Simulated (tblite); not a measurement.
Geometry relaxation of C₂H₆Si (part 1 of 2)

C₂H₆Si (vinylsilane), SMILES C=C[SiH3], computed with GFN2-xTB geometry optimisation, gas phase (tblite 0.8.0).

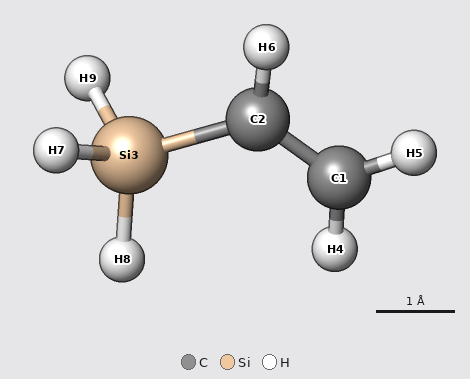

*The input geometry (ball-and-stick view, seen at a tilt; atoms are numbered from 1 in the order of the input).*

### The input
```
{"job": {"kind": "relax", "xc": "GFN2-xTB", "basis": "xTB"}, "charge": 0, "multiplicity": 1}
C      1.494300    -0.108200    -0.300000
C      0.501300     0.069300     0.553300
Si    -1.226400     0.055400     0.018900
H      1.343400    -0.227500    -1.382200
H      2.505500    -0.102900     0.078200
H      0.705600     0.196800     1.642300
H     -2.021500    -0.867100     0.862300
H     -1.414000    -0.389300    -1.346000
H     -1.861000     1.385500     0.250100
```

The first line tells a small driver script what to run in tblite; the rest is the geometry in Å.

Run on 1 CPU thread, shared host.

Run as:
```bash
OMP_NUM_THREADS=1 python <driver script> task.json out
```

### Log
```
step      E/eV     max force
  0    -245.30675    2.483
  1    -245.39617    0.740
  2    -245.42011    0.498
  3    -245.44212    0.345
  4    -245.44922    0.264
  5    -245.45194    0.184
  6    -245.45291    0.076
  7    -245.45367    0.102
  8    -245.45464    0.096
  9    -245.45528    0.077
 10    -245.45569    0.050
 11    -245.45592    0.040
 12    -245.45605    0.034
 13    -245.45615    0.031
 14    -245.45623    0.039
 15    -245.45631    0.034
 16    -245.45640    0.030
 17    -245.45647    0.022
 18    -245.45650    0.013
 19    -245.45652    0.014
 20    -245.45654    0.017
 21    -245.45657    0.021
 22    -245.45661    0.022
 23    -245.45665    0.018
 24    -245.45668    0.015
 25    -245.45670    0.014
 26    -245.45671    0.014
 27    -245.45674    0.015
 28    -245.45676    0.013
 29    -245.45677    0.011
 30    -245.45678    0.012
 31    -245.45679    0.013
 32    -245.45681    0.013
 33    -245.45682    0.008
```

### Trajectory as extended XYZ (Å, eV, eV/Å), 34 frames, from step=0 to step=33
```
9
Properties=species:S:1:pos:R:3:forces:R:3 step=0 energy=-245.30675
C     1.4943   -0.1082   -0.3000    0.4380   0.0870  -0.0980
C     0.5013    0.0693    0.5533    1.1570   0.0120   1.0150
Si   -1.2264    0.0554    0.0189   -2.4630   0.2450   0.2030
H     1.3434   -0.2275   -1.3822    0.1230   0.0340   0.7460
H     2.5055   -0.1029    0.0782    0.2100  -0.0750  -0.3580
H     0.7056    0.1968    1.6423    0.0180  -0.1030  -0.9590
H    -2.0215   -0.8671    0.8623    0.1800   0.0480  -0.0580
H    -1.4140   -0.3893   -1.3460    0.0920   0.0180  -0.3230
H    -1.8610    1.3855    0.2501    0.2450  -0.2680  -0.1690
9
Properties=species:S:1:pos:R:3:forces:R:3 step=1 energy=-245.39617
C     1.5006   -0.1069   -0.3014    0.1900   0.1310   0.3330
C     0.5178    0.0695    0.5678   -0.2540  -0.0960  -0.3270
Si   -1.2615    0.0589    0.0218   -0.6810   0.1070   0.2680
H     1.3451   -0.2270   -1.3716    0.0590   0.0090   0.4440
H     2.5085   -0.1040    0.0731    0.3740  -0.0710  -0.3150
H     0.7058    0.1953    1.6286    0.2240  -0.0170  -0.1660
H    -2.0190   -0.8664    0.8615   -0.0310  -0.1310   0.1110
H    -1.4127   -0.3891   -1.3506    0.0620   0.0440  -0.2350
H    -1.8575    1.3816    0.2477    0.0560   0.0240  -0.1130
9
Properties=species:S:1:pos:R:3:forces:R:3 step=2 energy=-245.42011
C     1.5049   -0.1044   -0.2958    0.1150   0.0900   0.1990
C     0.5160    0.0678    0.5644   -0.4290  -0.0620  -0.2450
Si   -1.2792    0.0614    0.0269   -0.1770  -0.0340   0.0440
H     1.3465   -0.2267   -1.3621    0.0570   0.0000   0.3110
H     2.5155   -0.1054    0.0667    0.3740  -0.0500  -0.2210
H     0.7098    0.1947    1.6235    0.1760  -0.0120  -0.1130
H    -2.0191   -0.8686    0.8633   -0.1180  -0.2040   0.1860
H    -1.4114   -0.3883   -1.3555    0.0440   0.0860  -0.0870
H    -1.8560    1.3814    0.2453   -0.0410   0.1860  -0.0740
9
Properties=species:S:1:pos:R:3:forces:R:3 step=3 energy=-245.44212
C     1.5122   -0.1000   -0.2869   -0.1190   0.0580   0.2270
C     0.5055    0.0650    0.5582   -0.1390  -0.0420  -0.1780
Si   -1.3019    0.0625    0.0318    0.2260  -0.1580  -0.1460
H     1.3493   -0.2265   -1.3450    0.0490  -0.0220   0.0280
H     2.5315   -0.1079    0.0554    0.2180  -0.0080  -0.0880
H     0.7174    0.1938    1.6143    0.0450  -0.0050  -0.0610
H    -2.0222   -0.8759    0.8698   -0.1690  -0.2190   0.2060
H    -1.4090   -0.3851   -1.3618    0.0070   0.1170   0.0520
H    -1.8556    1.3862    0.2412   -0.1180   0.2810  -0.0390
9
Properties=species:S:1:pos:R:3:forces:R:3 step=4 energy=-245.44922
C     1.5131   -0.0972   -0.2791    0.1230  -0.0220  -0.0880
C     0.5007    0.0632    0.5532   -0.1690   0.0100   0.1240
Si   -1.3093    0.0605    0.0316    0.2200  -0.1180  -0.0860
H     1.3514   -0.2268   -1.3374    0.0520  -0.0200  -0.0070
H     2.5415   -0.1091    0.0491    0.0380   0.0180  -0.0330
H     0.7211    0.1932    1.6088   -0.0380  -0.0040  -0.0560
H    -2.0261   -0.8824    0.8758   -0.1250  -0.1460   0.1400
H    -1.4079   -0.3819   -1.3638   -0.0120   0.1040   0.0490
H    -1.8573    1.3925    0.2388   -0.0890   0.1780  -0.0440
9
Properties=species:S:1:pos:R:3:forces:R:3 step=5 energy=-245.45194
C     1.5161   -0.0963   -0.2772   -0.1050  -0.0060   0.0350
C     0.4959    0.0625    0.5533    0.1750  -0.0270  -0.0510
Si   -1.3099    0.0578    0.0305    0.0650  -0.0430   0.0220
H     1.3532   -0.2272   -1.3338    0.0480  -0.0240  -0.0620
H     2.5464   -0.1093    0.0455   -0.0010   0.0300   0.0090
H     0.7221    0.1929    1.6053   -0.0630   0.0070   0.0290
H    -2.0299   -0.8876    0.8807   -0.0640  -0.0600   0.0600
H    -1.4076   -0.3787   -1.3642   -0.0180   0.0820   0.0150
H    -1.8593    1.3980    0.2368   -0.0380   0.0420  -0.0570
9
Properties=species:S:1:pos:R:3:forces:R:3 step=6 energy=-245.45291
C     1.5152   -0.0965   -0.2771    0.0370  -0.0220  -0.0500
C     0.4976    0.0621    0.5531    0.0610  -0.0140   0.0210
Si   -1.3076    0.0566    0.0305   -0.0130  -0.0090   0.0740
H     1.3542   -0.2277   -1.3349    0.0430  -0.0210  -0.0320
H     2.5466   -0.1088    0.0455   -0.0220   0.0290  -0.0010
H     0.7210    0.1930    1.6055   -0.0480   0.0060   0.0270
H    -2.0314   -0.8892    0.8823   -0.0310  -0.0240   0.0270
H    -1.4080   -0.3770   -1.3637   -0.0160   0.0710  -0.0040
H    -1.8603    1.3995    0.2357   -0.0110  -0.0160  -0.0610
9
Properties=species:S:1:pos:R:3:forces:R:3 step=7 energy=-245.45367
C     1.5155   -0.0971   -0.2780    0.0640  -0.0190  -0.0510
C     0.4994    0.0616    0.5533    0.0020  -0.0140   0.0210
Si   -1.3061    0.0555    0.0318   -0.0580   0.0080   0.0840
H     1.3557   -0.2284   -1.3362    0.0360  -0.0200  -0.0190
H     2.5463   -0.1078    0.0454   -0.0060   0.0260  -0.0040
H     0.7194    0.1931    1.6063   -0.0250   0.0050   0.0240
H    -2.0332   -0.8909    0.8840   -0.0070   0.0020   0.0040
H    -1.4085   -0.3744   -1.3634   -0.0130   0.0640  -0.0020
H    -1.8613    1.4003    0.2338    0.0070  -0.0510  -0.0580
9
Properties=species:S:1:pos:R:3:forces:R:3 step=8 energy=-245.45464
C     1.5169   -0.0980   -0.2794    0.0540  -0.0100  -0.0250
C     0.5019    0.0603    0.5533   -0.0570  -0.0150   0.0080
Si   -1.3058    0.0539    0.0354   -0.0740   0.0130   0.0590
H     1.3588   -0.2300   -1.3380    0.0220  -0.0200  -0.0080
H     2.5469   -0.1060    0.0447    0.0180   0.0230  -0.0020
H     0.7168    0.1935    1.6073    0.0080   0.0010   0.0090
H    -2.0362   -0.8938    0.8870    0.0190   0.0310  -0.0190
H    -1.4095   -0.3688   -1.3631   -0.0110   0.0540   0.0200
H    -1.8626    1.4009    0.2296    0.0210  -0.0780  -0.0430
9
Properties=species:S:1:pos:R:3:forces:R:3 step=9 energy=-245.45528
C     1.5185   -0.0986   -0.2802    0.0190  -0.0020   0.0020
C     0.5030    0.0589    0.5530   -0.0670  -0.0150  -0.0040
Si   -1.3073    0.0527    0.0391   -0.0430   0.0050   0.0170
H     1.3618   -0.2316   -1.3390    0.0130  -0.0190   0.0000
H     2.5483   -0.1042    0.0438    0.0230   0.0210   0.0040
H     0.7152    0.1937    1.6079    0.0250  -0.0040  -0.0100
H    -2.0385   -0.8959    0.8894    0.0250   0.0400  -0.0230
H    -1.4104   -0.3634   -1.3625   -0.0120   0.0440   0.0370
H    -1.8635    1.4005    0.2254    0.0180  -0.0710  -0.0230
9
Properties=species:S:1:pos:R:3:forces:R:3 step=10 energy=-245.45569
C     1.5196   -0.0990   -0.2805   -0.0140   0.0030   0.0190
C     0.5028    0.0576    0.5526   -0.0410  -0.0140  -0.0110
Si   -1.3092    0.0518    0.0418    0.0020  -0.0070  -0.0180
H     1.3641   -0.2330   -1.3395    0.0070  -0.0170   0.0090
H     2.5499   -0.1026    0.0432    0.0090   0.0200   0.0090
H     0.7146    0.1937    1.6079    0.0270  -0.0070  -0.0250
H    -2.0397   -0.8968    0.8908    0.0180   0.0320  -0.0140
H    -1.4112   -0.3588   -1.3615   -0.0140   0.0310   0.0360
H    -1.8638    1.3991    0.2221    0.0050  -0.0410  -0.0050
9
Properties=species:S:1:pos:R:3:forces:R:3 step=11 energy=-245.45592
C     1.5199   -0.0992   -0.2803   -0.0220   0.0030   0.0180
C     0.5020    0.0567    0.5522   -0.0090  -0.0130  -0.0110
Si   -1.3102    0.0513    0.0428    0.0280  -0.0120  -0.0260
H     1.3654   -0.2341   -1.3396    0.0050  -0.0150   0.0150
H     2.5507   -0.1014    0.0431   -0.0070   0.0200   0.0110
H     0.7148    0.1936    1.6074    0.0220  -0.0070  -0.0270
H    -2.0399   -0.8965    0.8912    0.0070   0.0180  -0.0020
H    -1.4119   -0.3559   -1.3603   -0.0160   0.0190   0.0170
H    -1.8638    1.3975    0.2204   -0.0060  -0.0120   0.0050
9
Properties=species:S:1:pos:R:3:forces:R:3 step=12 energy=-245.45605
C     1.5197   -0.0993   -0.2800   -0.0140   0.0010   0.0090
C     0.5014    0.0560    0.5519    0.0130  -0.0100  -0.0070
Si   -1.3102    0.0509    0.0429    0.0280  -0.0090  -0.0180
H     1.3661   -0.2349   -1.3394    0.0030  -0.0140   0.0160
H     2.5509   -0.1004    0.0434   -0.0160   0.0190   0.0120
H     0.7154    0.1934    1.6067    0.0160  -0.0060  -0.0200
H    -2.0397   -0.8958    0.8911   -0.0010   0.0060   0.0070
H    -1.4126   -0.3541   -1.3593   -0.0170   0.0080  -0.0080
H    -1.8639    1.3961    0.2196   -0.0120   0.0060   0.0100
9
Properties=species:S:1:pos:R:3:forces:R:3 step=13 energy=-245.45615
C     1.5195   -0.0993   -0.2798    0.0010  -0.0010  -0.0010
C     0.5011    0.0553    0.5517    0.0190  -0.0080  -0.0010
Si   -1.3096    0.0506    0.0426    0.0130  -0.0020  -0.0060
H     1.3666   -0.2358   -1.3390    0.0020  -0.0140   0.0100
H     2.5505   -0.0992    0.0439   -0.0150   0.0180   0.0120
H     0.7160    0.1932    1.6059    0.0110  -0.0040  -0.0080
H    -2.0395   -0.8950    0.8911   -0.0040  -0.0010   0.0100
H    -1.4135   -0.3528   -1.3588   -0.0160   0.0000  -0.0270
H    -1.8641    1.3952    0.2193   -0.0110   0.0120   0.0110
9
Properties=species:S:1:pos:R:3:forces:R:3 step=14 energy=-245.45623
C     1.5194   -0.0995   -0.2797    0.0130  -0.0030  -0.0090
C     0.5011    0.0546    0.5515    0.0140  -0.0040   0.0040
Si   -1.3088    0.0502    0.0423   -0.0070   0.0050   0.0020
H     1.3671   -0.2369   -1.3386    0.0010  -0.0140   0.0010
H     2.5499   -0.0979    0.0446   -0.0050   0.0150   0.0120
H     0.7168    0.1929    1.6051    0.0090  -0.0020   0.0050
H    -2.0394   -0.8944    0.8913   -0.0030  -0.0030   0.0100
H    -1.4145   -0.3516   -1.3589   -0.0140  -0.0050  -0.0360
H    -1.8645    1.3945    0.2193   -0.0070   0.0110   0.0120
9
Properties=species:S:1:pos:R:3:forces:R:3 step=15 energy=-245.45631
C     1.5195   -0.0996   -0.2797    0.0190  -0.0040  -0.0110
C     0.5014    0.0538    0.5514    0.0030  -0.0010   0.0060
Si   -1.3082    0.0499    0.0421   -0.0230   0.0080   0.0030
H     1.3677   -0.2383   -1.3382    0.0010  -0.0130  -0.0100
H     2.5494   -0.0962    0.0455    0.0080   0.0120   0.0110
H     0.7178    0.1926    1.6044    0.0060   0.0010   0.0150
H    -2.0394   -0.8939    0.8918    0.0000  -0.0030   0.0060
H    -1.4159   -0.3503   -1.3596   -0.0110  -0.0060  -0.0320
H    -1.8651    1.3941    0.2193   -0.0020   0.0060   0.0120
9
Properties=species:S:1:pos:R:3:forces:R:3 step=16 energy=-245.45640
C     1.5199   -0.0998   -0.2798    0.0170  -0.0040  -0.0080
C     0.5017    0.0528    0.5512   -0.0080   0.0030   0.0050
Si   -1.3081    0.0496    0.0418   -0.0290   0.0080  -0.0010
H     1.3684   -0.2401   -1.3379    0.0020  -0.0120  -0.0170
H     2.5491   -0.0941    0.0467    0.0190   0.0080   0.0070
H     0.7190    0.1922    1.6039    0.0010   0.0030   0.0190
H    -2.0396   -0.8936    0.8925    0.0030  -0.0010   0.0000
H    -1.4176   -0.3489   -1.3610   -0.0070  -0.0050  -0.0170
H    -1.8658    1.3939    0.2196    0.0040   0.0010   0.0110
9
Properties=species:S:1:pos:R:3:forces:R:3 step=17 energy=-245.45647
C     1.5205   -0.1001   -0.2799    0.0070  -0.0030  -0.0020
C     0.5019    0.0519    0.5510   -0.0110   0.0050   0.0010
Si   -1.3085    0.0495    0.0415   -0.0210   0.0030  -0.0060
H     1.3691   -0.2419   -1.3378    0.0060  -0.0090  -0.0150
H     2.5493   -0.0922    0.0477    0.0190   0.0040   0.0020
H     0.7200    0.1920    1.6037   -0.0060   0.0040   0.0130
H    -2.0397   -0.8934    0.8932    0.0040   0.0000  -0.0040
H    -1.4191   -0.3478   -1.3625   -0.0050  -0.0020   0.0000
H    -1.8663    1.3938    0.2200    0.0060  -0.0010   0.0110
9
Properties=species:S:1:pos:R:3:forces:R:3 step=18 energy=-245.45650
C     1.5208   -0.1002   -0.2799    0.0000  -0.0020   0.0020
C     0.5019    0.0516    0.5509   -0.0070   0.0050  -0.0030
Si   -1.3091    0.0495    0.0412   -0.0060   0.0000  -0.0070
H     1.3695   -0.2429   -1.3380    0.0090  -0.0070  -0.0060
H     2.5498   -0.0912    0.0482    0.0100   0.0020  -0.0030
H     0.7204    0.1919    1.6038   -0.0110   0.0040   0.0030
H    -2.0397   -0.8933    0.8935    0.0030   0.0000  -0.0050
H    -1.4200   -0.3474   -1.3633   -0.0050  -0.0010   0.0080
H    -1.8665    1.3939    0.2205    0.0060   0.0000   0.0100
```

Run time: the GFN2-xTB geometry optimisation behind this (9 atoms in its input) took 0.07 s on one thread of Arm Neoverse V2. The machine was shared with other jobs.
